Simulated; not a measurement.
# NaY2B2: one candidate structure

Where does NaY2B2 go from the start given, CaH2O2 type (P-3m1, No. 164)?

Method: DFT PBE, scalar-relativistic, plane waves, PAW.

### Step 1. Starting point

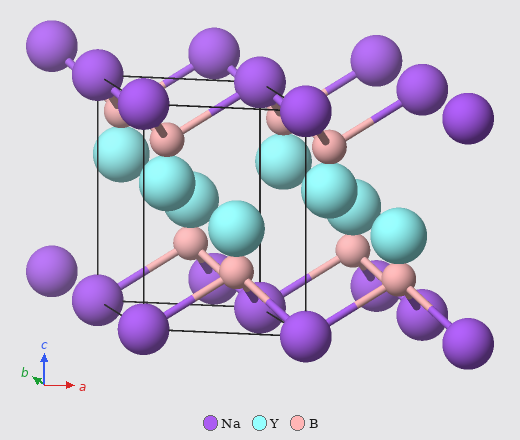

Start, viewed slightly off an axis; sodium purple, yttrium teal, boron pink. 2×2×1 cells are drawn. Atoms on the faces are drawn again on the opposite ones.

As a file:

```xyz
5
Lattice="4.2180 0.0000 0.0000 -2.1090 3.6529 0.0000 0.0000 0.0000 5.7717" Properties=species:S:1:pos:R:3 pbc="T T T"
Na    0.0000    0.0000    0.0000
Y     0.0000    2.4353    3.3153
Y     2.1090    1.2176    2.4564
B     0.0000    2.4353    4.4229
B     2.1090    1.2176    1.3488
```

### Step 2. Quick check of gap, pressure and forces

input.yaml reads:

```yaml
crystal:
  lattice:
    - [4.2180180722, 0.0, 0.0]
    - [-2.1090090361, 3.6529108042, 0.0]
    - [0.0, 0.0, 5.7717120903]
  atoms:
    - { symbol: Na, position: [0.0, 0.0, 0.0] }
    - { symbol: "Y", position: [0.3333333333, 0.6666666667, 0.5744] }
    - { symbol: "Y", position: [0.6666666667, 0.3333333333, 0.4256] }
    - { symbol: B, position: [0.3333333333, 0.6666666667, 0.7663] }
    - { symbol: B, position: [0.6666666667, 0.3333333333, 0.2337] }
basis:
  ecutwfc: 420
kpoints:
  mp_grid: { grid: [6, 6, 4] }
hamiltonian:
  xc: pbe
scf:
  occupations: { method: gaussian, width: 0.1 }
  lower_state_search: "off"
output:
  forces: true
  stress: true
  eigenvalues: true
```

The run is started by

```console
$ dft run input.yaml --threads 1 --pin off --max-ram 2560MiB --backend cpu --events-out ev --progress --plain --runs-dir out
```

The program printed (excerpt; [...] marks lines left out):

```text
Warning: RAYON_NUM_THREADS=1 ignored (pool sized by the plan → 1); use --threads N
[...]
Pseudopotentials: kind: paw
Pseudopotential: Na, paw, valence charge 9, recommended cutoff 420 eV (normal), Na.paw
Pseudopotential: Y, paw, valence charge 11, recommended cutoff 420 eV (normal), Y.paw
Pseudopotential: B, paw, valence charge 3, recommended cutoff 420 eV (normal), B.paw
Functional definition: PBE
[...]
Crystal: 5 atoms, lattice volume = 88.931 Å³
Basis set: ecut = 420 eV, 1693 PW (Γ), exchange–correlation on 60×60×80 points (8 copies of the dense FFT grid, shifted against one another)
Bands: 24, of which v1, the nominal top of the filled ones, is band 19 counted from 1 (18 counted from 0)
Symmetry: 12 space group operations
[...]
SCF converged after 10 iterations
Free energy (F): -9432.831665 eV
[...]
E sigma→0 (E₀):  -9432.829256 eV
Entropy (-TS):   -0.004816 eV (-0.963 meV/atom)
Fermi energy:    7.694587 eV
[...]
--- Forces (eV/Å), atoms counted from 1 ---
  atom   1  Na    -0.00000000     0.00000000     0.00000000
  atom   2  Y      0.00000000    -0.00000000  -114.01784367
  atom   3  Y     -0.00000000     0.00000000   114.01784367
  atom   4  B     -0.00000000     0.00000000   114.02149098
  atom   5  B      0.00000000    -0.00000000  -114.02149098
[...]
--- Stress (GPa, compression-positive) ---
        6.644581      -0.000000      -0.000000
       -0.000000       6.644581      -0.000000
       -0.000000      -0.000000     461.723282
  P = ⅓ Tr σ = 158.3375 GPa (1583.375 kbar)
--- Band table (eV; the first three rows and the last of 24) ---
[... band rows left out ...]
[...]
```

Wall time 5.6 s (1 thread of Arm Neoverse V1, shared host); peak memory 0.35 GiB.

From the probe: pressure 158.3 GPa, largest force 114.02 eV/Å, gap on this mesh none (metal). With stress or forces this large, a rough relaxation on a coarse mesh goes ahead of the careful one.

(Continued in part 2 of 3.)
